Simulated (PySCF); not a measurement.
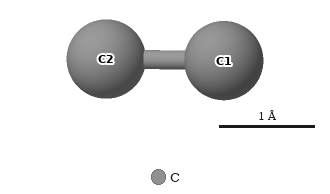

Fig. 1: The structure as given in the input (ball-and-stick view, seen on its broad side; atoms are numbered from 1 in the order of the input).

Geometry relaxation of C$_{2}$

System: C$_{2}$, SMILES [C]#[C].
Method: HF/3-21G, RHF (PySCF 2.14.0).

The geometry comes from this level: PBE0-D4/def2-TZVP symmetrised. Figures and captions count atoms from 1; the log counts them from 0 in places.

Input (job.py):
```python
from pyscf import gto, scf, symm
from pyscf.hessian import thermo
from pyscf.geomopt.geometric_solver import kernel as optimise

mol = gto.M(
    atom='C 0.000000 0.000000 -0.623080; C 0.000000 0.000000 0.623080',
    charge=0,
    basis='3-21g',
    max_memory=1860,
    spin=0,
    verbose=3,
)

myscf = scf.RHF(mol)
myscf.conv_tol = 1e-10
converged, mol_eq = optimise(myscf, maxsteps=80)
print('converged:', converged)
print(mol_eq.tostring())

myscf.reset(mol_eq)
mol = mol_eq
myscf.kernel()
energy = myscf.e_tot
print('Final energy', energy)
hess = myscf.Hessian().kernel()
modes = thermo.harmonic_analysis(mol, hess)
thermo.dump_normal_mode(mol, modes)
symm.geom.TOLERANCE = 1e-3  # for the symmetry number
th = thermo.thermo(myscf, modes['freq_au'], 298.15, 101325)
thermo.dump_thermo(mol, th)
```

Machine: 1 thread of Arm Neoverse V2, 24 GiB of memory available, shared host.

Run as:
```bash
OMP_NUM_THREADS=1 python job.py
```

The program's output:
```
#|     Arguments passed to driver run_optimizer():      |#
customengine              <pyscf.geomopt.geometric_solver.PySCFEngine object>
maxiter                   80
----------------------------------------------------------
Custom engine selected.
Bonds will be generated from interatomic distances less than 1.20 times sum of covalent radii
6 internal coordinates being used (instead of 6 Cartesians)
Internal coordinate system (atoms numbered from 1):
Distance 1-2
Translation-X 1-2
Translation-Y 1-2
Translation-Z 1-2
Rotation-A 1-2
Rotation-B 1-2
Rotation-C 1-2
<class 'geometric.internal.Distance'> : 1
<class 'geometric.internal.TranslationX'> : 1
<class 'geometric.internal.TranslationY'> : 1
<class 'geometric.internal.TranslationZ'> : 1
<class 'geometric.internal.RotationA'> : 1
<class 'geometric.internal.RotationB'> : 1
<class 'geometric.internal.RotationC'> : 1
> ===== Optimization Info: ====
> Job type: Energy minimization
> Maximum number of optimization cycles: 80
> Initial / maximum trust radius (Angstrom): 0.100 / 0.300
> Convergence Criteria:
> Will converge when all 5 criteria are reached:
>  |Delta-E| < 1.00e-06
>  RMS-Grad  < 3.00e-04
>  Max-Grad  < 4.50e-04
>  RMS-Disp  < 1.20e-03
>  Max-Disp  < 1.80e-03
> === End Optimization Info ===

Geometry optimization cycle 1
Cartesian coordinates (Angstrom)
 Atom        New coordinates             dX        dY        dZ
   C   0.000000   0.000000  -0.623080    0.000000  0.000000  0.000000
   C   0.000000   0.000000   0.623080    0.000000  0.000000  0.000000

WARN: Mole.unit (angstrom) is changed to Bohr

converged SCF energy = -74.9541042344269
--------------- RHF_Scanner gradients ---------------
         x                y                z
0 C    -0.0000000000    -0.0000000000     0.0168261085
1 C     0.0000000000     0.0000000000    -0.0168261085
----------------------------------------------
cycle 1: E = -74.9541042344  dE = -74.9541  norm(grad) = 0.0237957
Step    0 : Gradient = 1.683e-02/1.683e-02 (rms/max) Energy = -74.9541042344
Hessian Eigenvalues: 5.00000e-02 5.00000e-02 5.00000e-02 ... 5.00000e-02 5.00000e-02 8.46719e-01

Geometry optimization cycle 2
Cartesian coordinates (Angstrom)
 Atom        New coordinates             dX        dY        dZ
   C   0.000000   0.000000  -0.628338    0.000000  0.000000 -0.005258
   C  -0.000000  -0.000000   0.628338   -0.000000 -0.000000  0.005258
converged SCF energy = -74.9542792637788
--------------- RHF_Scanner gradients ---------------
         x                y                z
0 C    -0.0000000000    -0.0000000000     0.0009711182
1 C     0.0000000000     0.0000000000    -0.0009711182
----------------------------------------------
cycle 2: E = -74.9542792638  dE = -0.000175029  norm(grad) = 0.00137337
Step    1 : Displace = 5.258e-03/5.258e-03 (rms/max) Trust = 1.000e-01 (=) Grad = 9.711e-04/9.711e-04 (rms/max) E (change) = -74.9542792638 (-1.750e-04) Quality = 1.047
Hessian Eigenvalues: 5.00000e-02 5.00000e-02 5.00000e-02 ... 5.00000e-02 5.00000e-02 7.97851e-01

Geometry optimization cycle 3
Cartesian coordinates (Angstrom)
 Atom        New coordinates             dX        dY        dZ
   C   0.000000   0.000000  -0.628660    0.000000  0.000000 -0.000322
   C  -0.000000  -0.000000   0.628660   -0.000000 -0.000000  0.000322
converged SCF energy = -74.9542798757317
--------------- RHF_Scanner gradients ---------------
         x                y                z
0 C     0.0000000000    -0.0000000000     0.0000350664
1 C    -0.0000000000     0.0000000000    -0.0000350664
----------------------------------------------
cycle 3: E = -74.9542798757  dE = -6.11953e-07  norm(grad) = 4.95913e-05
```

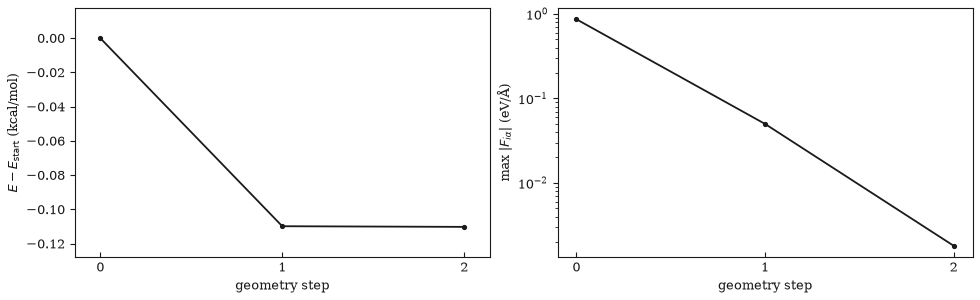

Fig. 2: Progress of the relaxation, step by step (steps are counted from 0). The largest moves after the best rigid fit, 0.006 Å, are those of C1 and C2. Among the contacts that change: C1–C2 1.246 → 1.257 Å. After 2 geometry steps the energy has fallen by 0.11 kcal/mol. The largest force component goes from 0.87 to 0.0018 eV/Å. (Atoms are counted from 1 in the order of the input.)

```
Step    2 : Displace = 3.220e-04/3.220e-04 (rms/max) Trust = 1.414e-01 (+) Grad = 3.507e-05/3.507e-05 (rms/max) E (change) = -74.9542798757 (-6.120e-07) Quality = 1.035
Hessian Eigenvalues: 5.00000e-02 5.00000e-02 5.00000e-02 ... 5.00000e-02 5.00000e-02 7.97851e-01
Converged! =D

converged: True
C           0.00000000        0.00000000       -0.62865999
C          -0.00000000       -0.00000000        0.62865999
converged SCF energy = -74.9542798757317
Final energy -74.95427987573174
Mode                                 0
Irrep
Freq [cm^-1]                     1837.5541
Reduced mass [au]                  12.0110
Force const [Dyne/A]               23.8951
Char temp [K]                    2643.8313
Normal mode                   x     y     z
       0   C                -0.00 -0.00  0.20
       1   C                 0.00  0.00 -0.20
temperature 298.1500 [K]
pressure 101325.00 [Pa]
Rotational constants [GHz] inf 53.23244 53.23244
Symmetry number 2
Zero-point energy (ZPE) 0.00419 [Eh]   10991.014 [J/mol]
                           tot       elec      trans        rot        vib
Entropy [J/mol/K]       190.530      0.000    148.393     42.125      0.012
Cv [J/mol/K]             20.878      0.000     12.472      8.314      0.092
Cp [J/mol/K]             29.193      0.000     20.786      8.314      0.092
Internal energy [J/mol]                      3718.434   2478.956  10994.112
Internal energy [Eh]   -74.94773  -74.95428
Enthalpy [J/mol]                             6197.391   2478.956  10994.112
Enthalpy [Eh]          -74.94679
Gibbs free energy [J/mol]                  -38045.968 -10080.658  10990.665
Gibbs free energy [Eh] -74.96842
```

Trajectory as extended XYZ (Å, eV, eV/Å), 3 frames, from step=0 to step=2:
```
2
Properties=species:S:1:pos:R:3:forces:R:3 step=0 energy=-2039.60508
C     0.0000    0.0000   -0.6231    0.0000   0.0000  -0.8652
C     0.0000    0.0000    0.6231    0.0000   0.0000   0.8652
2
Properties=species:S:1:pos:R:3:forces:R:3 step=1 energy=-2039.60984
C     0.0000    0.0000   -0.6283    0.0000   0.0000  -0.0499
C     0.0000    0.0000    0.6283    0.0000   0.0000   0.0499
2
Properties=species:S:1:pos:R:3:forces:R:3 step=2 energy=-2039.60986
C     0.0000    0.0000   -0.6287    0.0000   0.0000  -0.0018
C     0.0000    0.0000    0.6287    0.0000   0.0000   0.0018
```

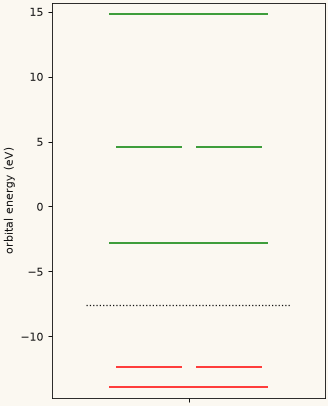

Fig. 3: Orbital energies near the frontier; the dotted line parts filled from empty levels, and levels within 0.02 eV of each other stand side by side. Highest filled −12.33 eV, lowest empty −2.78 eV, 9.55 eV apart.

Summary:

| quantity | value |
| --- | --- |
| outcome | converged |
| total energy | −74.954280 hartree |
| basis functions | 18 |
| HOMO | −12.33 eV |
| LUMO | −2.78 eV |
| zero-point energy | 0.004186 hartree |
| dipole moment | 0.00 D |
| wavenumbers, lowest and highest | 1838 cm⁻¹ |
| wall time | 0.92 s |
| peak memory | 0.13 GiB |
